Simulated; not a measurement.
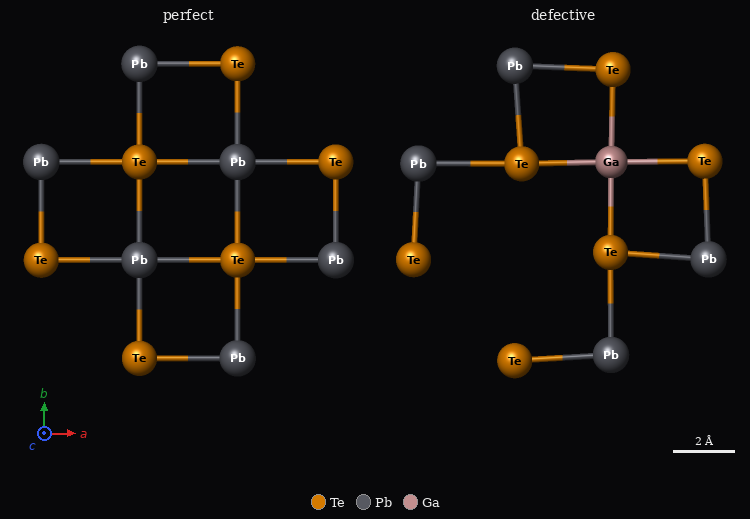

Left: perfect TePb. Right: the same region with a pair of point defects, after relaxing the atoms in a supercell of 64 sites. Style: ball-and-stick. Shown: the atoms within 6.0 Å of one point, in a slice 4.2 Å thick across the line of sight, along the c axis.

Theory: DFT, PBEsol, PAW, plane waves. Set-up: plane-wave cutoff 420 eV; k-point mesh 1 × 1 × 1; mesh shifted by (0.25, 0.25, 0.25); no spin polarisation. Fermi-Dirac smearing of 0.01 eV. A uniform background neutralises the charged cell. The axes drawn are those of the host's conventional cell.

Which defect is it?

Answer. A lead atom is replaced by gallium and a lead atom is taken out (a vacancy), the two sites 4.6 Å apart.

The charge state of the cell is +1.

What does the relaxation do around it?

Answer. In the host the Pb atom has 6 Te at 3.22 Å; the Ga atom ends with 6 Te at 2.94 to 3.09 Å. Around the empty Pb site the host had 6 Te at 3.22 Å; after relaxation the nearest atoms are 6 Te at 3.16 to 3.31 Å. Of the host's atoms, a tellurium atom moves furthest from its site, by 0.26 Å. The Ga atom itself moves 0.09 Å from where it was put.

Limits of the set-up: the cell is charged, on a uniform background, and energies carry no finite-size correction.

Timing: the PBEsol relaxation behind this (63 atoms in its input) needed 17 s of wall time on one NVIDIA H100 GPU, with 4 threads of AMD EPYC 7R13. The command was `dft run in.yaml --threads 4 --pin off --max-ram 42750MiB --runs-dir r --events-out ev --progress --plain --backend cuda --devices 0, --max-vram 37GiB`. The machine was shared, so the time is rough. The program was a development build.
